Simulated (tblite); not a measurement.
**Run report: C₃H₁₂BPSi, geometry relaxation (part 1 of 2)**

The run: geometry relaxation of C₃H₁₂BPSi. Method and program: GFN2-xTB geometry optimisation, gas phase (tblite 0.8.0).

It belongs to a series of runs on one base structure; here: constitutional isomer.

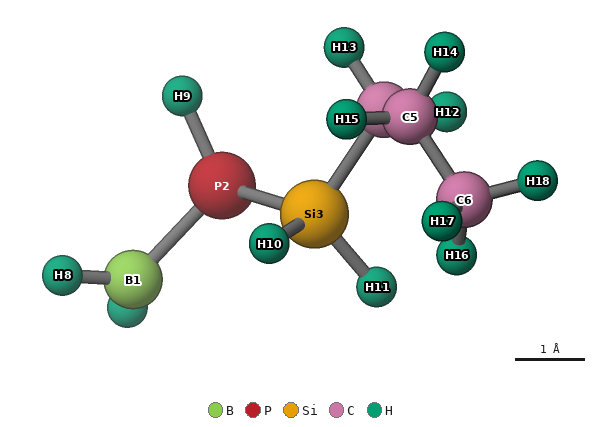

**Figure 1.** The structure as given in the input (ball-and-stick view, seen at a tilt; atoms are numbered from 1 in the order of the input).

### The input
```
{"job": {"kind": "relax", "xc": "GFN2-xTB", "basis": "xTB"}, "charge": 0, "multiplicity": 1}
B      3.966700    -0.602100     0.346200
P      2.451700     0.459300     0.895300
Si     0.521300    -0.357300     0.290100
C     -0.860100     0.902200     0.595500
C     -1.951600     0.610600    -0.368600
C     -2.536300    -0.771200    -0.265400
H      4.747600    -0.896700     1.192400
H      4.450900    -0.384000    -0.722600
H      2.618000     1.860100     0.593300
H      0.452400    -0.746500    -1.110700
H      0.266500    -1.550400     1.121700
H     -1.244400     0.736700     1.620700
H     -0.447900     1.932800     0.504200
H     -2.726600     1.410700    -0.275700
H     -1.540400     0.708900    -1.393100
H     -1.860500    -1.483500     0.230800
H     -2.783100    -1.098000    -1.304400
H     -3.532900    -0.725200     0.244400
```

The first line tells a small driver script what to run in tblite; the rest is the geometry in Å.

Run as:
```bash
OMP_NUM_THREADS=1 python <driver script> task.json out
```

### Output
```
step      E/eV     max force
  0    -488.66033    1.957
  1    -488.89454    1.518
  2    -489.12231    1.155
  3    -489.34287    1.128
  4    -489.46937    0.610
  5    -489.50970    0.478
  6    -489.55187    0.529
  7    -489.59004    0.563
  8    -489.63758    0.564
  9    -489.68333    0.575
 10    -489.72804    0.593
 11    -489.75936    0.516
 12    -489.78081    0.310
 13    -489.79461    0.251
 14    -489.80668    0.344
 15    -489.82116    0.390
 16    -489.83551    0.288
 17    -489.84885    0.286
 18    -489.86157    0.350
 19    -489.87440    0.356
 20    -489.88869    0.422
 21    -489.90525    0.474
 22    -489.92298    0.363
 23    -489.94038    0.444
 24    -489.95335    0.392
 25    -489.96481    0.301
 26    -489.97505    0.236
 27    -489.98628    0.329
 28    -489.99463    0.309
 29    -490.00293    0.222
 30    -490.00949    0.184
 31    -490.01667    0.251
 32    -490.02271    0.232
 33    -490.02757    0.155
 34    -490.03117    0.158
 35    -490.03498    0.220
 36    -490.03919    0.199
 37    -490.04431    0.203
 38    -490.04894    0.164
 39    -490.05296    0.145
 40    -490.05619    0.153
 41    -490.05938    0.184
 42    -490.06225    0.189
 43    -490.06494    0.135
 44    -490.06712    0.117
 45    -490.06987    0.154
 46    -490.07296    0.157
 47    -490.07601    0.115
 48    -490.07858    0.112
 49    -490.08087    0.137
 50    -490.08297    0.142
 51    -490.08496    0.113
 52    -490.08676    0.111
 53    -490.08878    0.119
 54    -490.09089    0.137
 55    -490.09278    0.113
 56    -490.09403    0.089
 57    -490.09508    0.062
 58    -490.09591    0.065
 59    -490.09670    0.070
 60    -490.09747    0.071
 61    -490.09822    0.066
 62    -490.09894    0.056
 63    -490.09956    0.053
 64    -490.10005    0.054
 65    -490.10045    0.054
 66    -490.10085    0.064
 67    -490.10134    0.062
 68    -490.10209    0.066
 69    -490.10267    0.064
 70    -490.10334    0.070
 71    -490.10408    0.063
 72    -490.10497    0.073
 73    -490.10582    0.081
 74    -490.10653    0.055
 75    -490.10708    0.055
 76    -490.10767    0.055
 77    -490.10842    0.088
 78    -490.10924    0.092
 79    -490.10996    0.076
 80    -490.11049    0.050
 81    -490.11085    0.058
 82    -490.11127    0.069
 83    -490.11167    0.055
 84    -490.11196    0.037
 85    -490.11219    0.037
 86    -490.11243    0.046
 87    -490.11268    0.044
 88    -490.11291    0.030
 89    -490.11308    0.028
 90    -490.11322    0.030
 91    -490.11334    0.028
 92    -490.11345    0.023
 93    -490.11359    0.027
 94    -490.11378    0.037
 95    -490.11398    0.043
 96    -490.11419    0.033
 97    -490.11440    0.036
 98    -490.11462    0.037
 99    -490.11484    0.034
100    -490.11505    0.029
101    -490.11526    0.030
102    -490.11549    0.032
103    -490.11583    0.044
104    -490.11633    0.055
105    -490.11688    0.048
106    -490.11734    0.041
107    -490.11773    0.040
108    -490.11820    0.042
109    -490.11895    0.069
110    -490.11999    0.085
111    -490.12102    0.078
112    -490.12181    0.064
113    -490.12250    0.067
114    -490.12324    0.074
115    -490.12342    0.099
116    -490.12474    0.072
117    -490.12539    0.059
118    -490.12625    0.033
119    -490.12636    0.023
120    -490.12646    0.029
121    -490.12651    0.017
122    -490.12657    0.015
123    -490.12663    0.013
124    -490.12667    0.015
125    -490.12670    0.018
126    -490.12673    0.017
127    -490.12678    0.014
128    -490.12682    0.013
129    -490.12685    0.011
130    -490.12687    0.011
131    -490.12689    0.010
132    -490.12692    0.013
133    -490.12696    0.013
134    -490.12699    0.013
135    -490.12702    0.012
136    -490.12703    0.010
137    -490.12705    0.010
138    -490.12707    0.012
139    -490.12708    0.007
```

### Trajectory as extended XYZ (Å, eV, eV/Å), 12 of the 140 frames kept, from step=0 to step=139
```
18
Properties=species:S:1:pos:R:3:forces:R:3 step=0 energy=-488.66033
B     3.9667   -0.6021    0.3462    0.5990   1.6950  -0.2140
P     2.4517    0.4593    0.8953    0.7660   0.4450   1.3370
Si    0.5213   -0.3573    0.2901    0.1510  -0.0970  -0.0240
C    -0.8601    0.9022    0.5955    0.9310   0.0710   1.1250
C    -1.9516    0.6106   -0.3686   -0.4510   1.4040  -1.2870
C    -2.5363   -0.7712   -0.2654   -1.5530  -0.4830  -0.3860
H     4.7476   -0.8967    1.1924   -0.7220  -0.5510  -0.2630
H     4.4509   -0.3840   -0.7226   -0.3240  -0.2460   0.2810
H     2.6180    1.8601    0.5933   -0.1290  -1.3480  -0.6670
H     0.4524   -0.7465   -1.1107    0.0290  -0.2100  -0.3530
H     0.2665   -1.5504    1.1217    0.2840   0.0210  -0.0280
H    -1.2444    0.7367    1.6207    0.2350   0.4460  -0.3640
H    -0.4479    1.9328    0.5042   -0.5740  -0.5820   0.1430
H    -2.7266    1.4107   -0.2757    0.2110  -0.6400  -0.1020
H    -1.5404    0.7089   -1.3931   -0.1430   0.1920   0.3280
H    -1.8605   -1.4835    0.2308   -0.5880   0.3360  -0.3450
H    -2.7831   -1.0980   -1.3044    0.3110  -0.1750   0.8610
H    -3.5329   -0.7252    0.2444    0.9650  -0.2780  -0.0410
18
Properties=species:S:1:pos:R:3:forces:R:3 step=13 energy=-489.79461
B     3.9401   -0.4175    0.4490   -0.0560   0.0980   0.0090
P     2.5452    0.5617    1.1891   -0.2500   0.0060  -0.0260
Si    0.6543   -0.3403    0.3601    0.0640  -0.1380  -0.0490
C    -0.8119    0.8655    0.5857   -0.0370  -0.0080   0.0130
C    -1.9463    0.6406   -0.4157   -0.0460  -0.0200  -0.0500
C    -2.5913   -0.7383   -0.2983   -0.0770  -0.1210   0.0360
H     4.5689   -1.1605    1.0970   -0.1910  -0.1100  -0.0120
H     4.2759   -0.1552   -0.6362    0.1370   0.0100  -0.0680
H     2.4724    1.5267    0.2085    0.0770   0.2140  -0.0970
H     0.6600   -0.7288   -1.0619    0.1620   0.0380  -0.0410
H     0.4761   -1.5850    1.1080   -0.0190  -0.1300   0.1310
H    -1.1980    0.7417    1.5964   -0.0650   0.0560   0.0650
H    -0.4908    1.9037    0.4975    0.1000   0.0200   0.0510
H    -2.7184    1.3983   -0.2662    0.0310   0.0790   0.0340
H    -1.5618    0.7866   -1.4249    0.0790  -0.0550  -0.0490
H    -1.9136   -1.4365    0.1752    0.0950  -0.0990   0.0280
H    -2.8696   -1.1524   -1.2612    0.0470   0.0900  -0.1700
H    -3.4998   -0.7038    0.2918   -0.0520   0.0720   0.1950
18
Properties=species:S:1:pos:R:3:forces:R:3 step=25 energy=-489.96481
B     3.8245   -0.3382    0.4263   -0.0770   0.0660  -0.0600
P     2.4765    0.7239    1.0871    0.1590   0.1550   0.0280
Si    0.6939   -0.4181    0.3895   -0.2990   0.0170   0.0300
C    -0.7822    0.7918    0.6173    0.0280   0.0590  -0.0890
C    -1.9038    0.6226   -0.4086   -0.0390  -0.0990  -0.0340
C    -2.6031   -0.7301   -0.2786   -0.0990  -0.0890  -0.0160
H     4.0596   -1.3190    1.0071    0.0580  -0.1700  -0.0050
H     4.4359   -0.0151   -0.5185    0.0630  -0.0180   0.1320
H     2.4231    1.6602    0.0708   -0.0540   0.0870   0.0350
H     0.8941   -0.7440   -1.0309   -0.1500  -0.0920  -0.0440
H     0.5333   -1.6577    1.1597    0.0770   0.0080   0.0000
H    -1.2167    0.7370    1.6221    0.1880  -0.0700  -0.1380
H    -0.3600    1.7936    0.5081   -0.1200   0.1140   0.0810
H    -2.6465    1.4220   -0.2944    0.1440  -0.0700   0.0240
H    -1.4880    0.7168   -1.4155    0.0290  -0.0200   0.0750
H    -1.9107   -1.4849    0.0850    0.0110   0.0100  -0.0580
H    -2.9903   -1.0624   -1.2377   -0.0080   0.0220  -0.0660
H    -3.4483   -0.6922    0.4053    0.0910   0.0930   0.1050
18
Properties=species:S:1:pos:R:3:forces:R:3 step=38 energy=-490.04894
B     3.7900   -0.3187    0.4250    0.0030  -0.0760  -0.0470
P     2.4699    0.7862    1.0299   -0.1430  -0.0530   0.0600
Si    0.6972   -0.4027    0.3596    0.0980  -0.0030   0.0310
C    -0.7690    0.7893    0.6073    0.0730  -0.0260  -0.0140
C    -1.8652    0.5895   -0.4304   -0.0570   0.0480  -0.0060
C    -2.5992   -0.7351   -0.2668   -0.0590   0.0040  -0.0310
H     3.7968   -1.3987    0.8750    0.0790  -0.0280   0.0050
H     4.6062    0.0242   -0.3319    0.0760   0.0390  -0.0050
H     2.4240    1.7894    0.0850    0.0740   0.0470  -0.0450
H     0.7718   -0.8636   -1.0442   -0.0080   0.0490   0.0760
H     0.6330   -1.6021    1.2057   -0.0100   0.0240   0.0040
H    -1.1745    0.6609    1.6139   -0.0490   0.0360  -0.0960
H    -0.4115    1.8203    0.5418    0.0050  -0.0240   0.0460
H    -2.5839    1.4066   -0.3503   -0.1000   0.0360  -0.0210
H    -1.4297    0.6496   -1.4319    0.0130  -0.0540   0.0650
H    -1.9024   -1.5432   -0.0440   -0.0680   0.0960  -0.0560
H    -3.1290   -0.9731   -1.1860   -0.0500  -0.0710   0.0250
H    -3.3331   -0.6726    0.5363    0.1250  -0.0440   0.0100
18
Properties=species:S:1:pos:R:3:forces:R:3 step=51 energy=-490.08496
B     3.8519   -0.3406    0.4295   -0.0560   0.0500  -0.0360
P     2.4968    0.7447    1.0094    0.0630  -0.0260  -0.0180
Si    0.6763   -0.3851    0.3797    0.0080   0.0440  -0.0160
C    -0.8095    0.7928    0.5902   -0.0740   0.0460  -0.0580
C    -1.8943    0.5931   -0.4699   -0.0120   0.0020   0.0160
C    -2.6191   -0.7300   -0.2694    0.0610   0.0270  -0.0220
H     3.8580   -1.4512    0.8001    0.0150   0.0260   0.0100
H     4.7196    0.0784   -0.2307    0.0340  -0.0100   0.0310
H     2.5313    1.7989    0.1136   -0.0440  -0.0800   0.0230
H     0.7073   -0.8639   -1.0137    0.0490  -0.0060  -0.0200
H     0.6378   -1.5578    1.2605   -0.0440  -0.0150   0.0160
H    -1.2546    0.6551    1.5769   -0.0010  -0.0010  -0.0100
H    -0.4616    1.8265    0.5578    0.0250   0.0350  -0.0320
H    -2.6149    1.4129   -0.4251   -0.0340   0.0150   0.0730
H    -1.4515    0.6222   -1.4681    0.0480  -0.0440   0.0340
H    -1.8904   -1.5312   -0.2042    0.0070  -0.1120   0.0150
H    -3.2937   -0.9468   -1.0915   -0.0540   0.0590  -0.0680
H    -3.1983   -0.7119    0.6491    0.0090  -0.0110   0.0630
18
Properties=species:S:1:pos:R:3:forces:R:3 step=63 energy=-490.09956
B     3.8896   -0.3426    0.4216    0.0340  -0.0260   0.0310
P     2.5164    0.7103    1.0037   -0.0160  -0.0140   0.0370
Si    0.6662   -0.3723    0.3869   -0.0410  -0.0220   0.0120
C    -0.8190    0.8148    0.5771    0.0290  -0.0150   0.0060
C    -1.9047    0.5834   -0.4718   -0.0050   0.0290  -0.0050
C    -2.6251   -0.7408   -0.2685   -0.0060   0.0090  -0.0070
H     3.9080   -1.4603    0.7717   -0.0200   0.0170   0.0010
H     4.7930    0.1013   -0.1707   -0.0080   0.0280  -0.0130
H     2.5197    1.7691    0.1219    0.0100   0.0260  -0.0160
H     0.7450   -0.8540   -1.0043   -0.0150  -0.0080  -0.0060
H     0.5635   -1.5358    1.2778    0.0000  -0.0020  -0.0170
H    -1.2622    0.6934    1.5675    0.0310   0.0100  -0.0060
H    -0.4757    1.8507    0.5227    0.0000  -0.0250  -0.0450
H    -2.6391    1.3910   -0.4242   -0.0080   0.0380   0.0270
H    -1.4607    0.6084   -1.4689   -0.0050  -0.0090  -0.0080
H    -1.9226   -1.5689   -0.3104    0.0070  -0.0080   0.0100
H    -3.3798   -0.8862   -1.0373   -0.0130  -0.0060  -0.0230
H    -3.1212   -0.7553    0.6991    0.0260  -0.0240   0.0220
```

The GFN2-xTB geometry optimisation behind this (18 atoms in its input) needed 1.1 s (wall time) on one thread of Arm Neoverse V1, with a peak memory of 0.18 GiB. The host was shared, so the time is rough.
